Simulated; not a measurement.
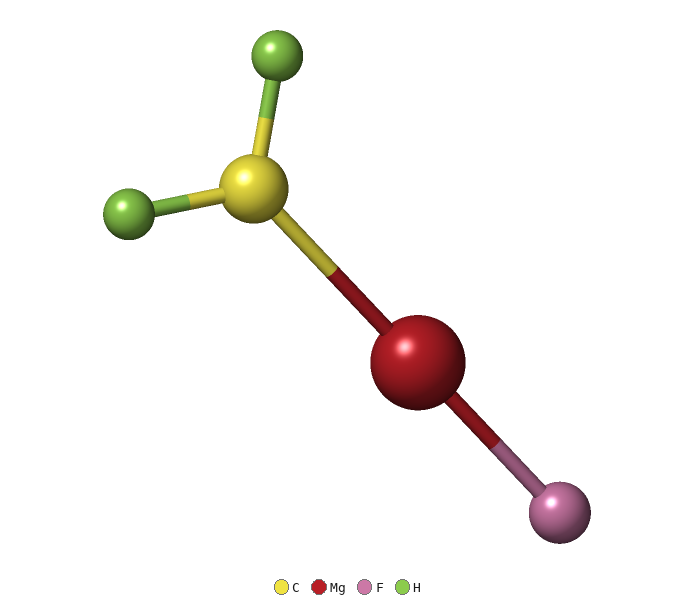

Ball-and-stick drawing of a structure.

State: neutral, doublet. Computed geometry: PBE0-D4/def2-TZVP optimisation. No frequency run is at hand to confirm it as a minimum.

### Give the formula.

CH₂FMg, 5 atoms: 1 carbon, 2 hydrogen, 1 fluorine and 1 magnesium.

### What is its SMILES?

[CH2][Mg][F]

### How many bonds of each kind are drawn?

2 C–H, 1 C–Mg, 1 F–Mg.

Run time: the PBE0-D4/def2-TZVP relaxation behind this (5 atoms in its input) needed 9 s of wall time on 2 threads of Intel Xeon 6975P-C. The host was shared, and the program was a development build.
